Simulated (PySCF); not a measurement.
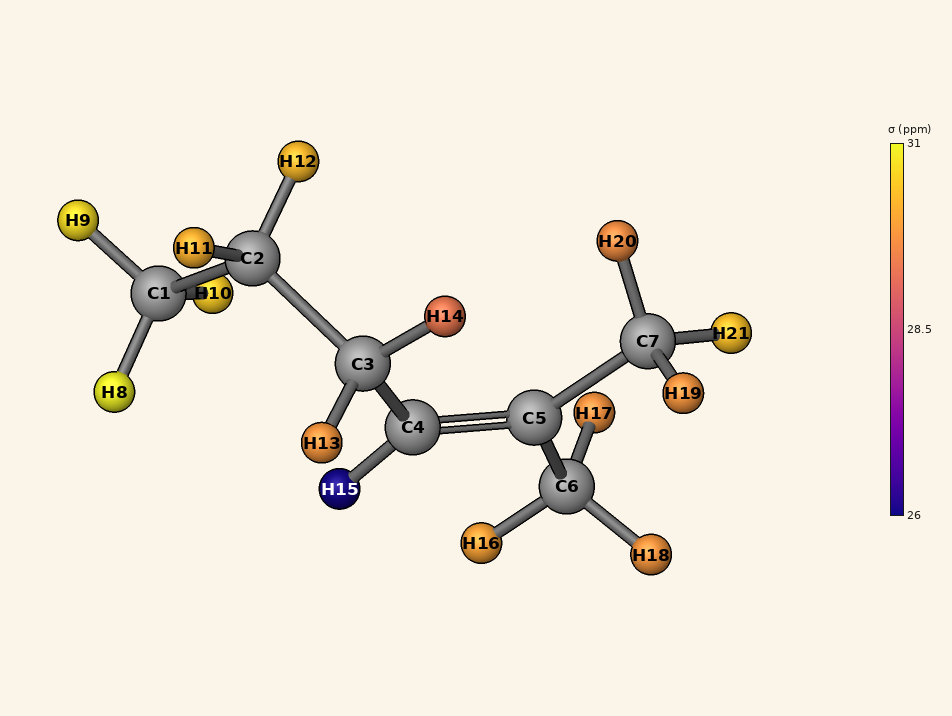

Atoms are coloured by their isotropic NMR shieldings (H only, the others grey). Geometry: an image of a reaction path computed with GFN2-xTB, not a minimum. Method: GIAO PBE0/pcSseg-1 NMR shielding, non-relativistic, gas phase (PySCF 2.14.0).

**Which H atom is the most shielded (lowest chemical shift)?**

H8 (30.94 ppm).

**Which H atom is the least shielded (highest chemical shift)?**

H15 (26.04 ppm).

**How wide is the range of H shifts?**

4.90 ppm.

Give the isotropic NMR shieldings of the H atoms atom by atom.

| atom | σ (ppm) |
| --- | --- |
| H8 | 30.94 |
| H9 | 30.69 |
| H10 | 30.51 |
| H11 | 30.17 |
| H12 | 30.28 |
| H13 | 29.79 |
| H14 | 29.36 |
| H15 | 26.04 |
| H16 | 29.98 |
| H17 | 29.77 |
| H18 | 29.80 |
| H19 | 29.77 |
| H20 | 29.68 |
| H21 | 30.37 |

Cost: the PBE0/pcSseg-1 NMR shielding run behind this (21 atoms in its input) took 29 s of wall time on one thread of Arm Neoverse V1, with a peak memory of 0.87 GiB. The host was shared with other jobs.
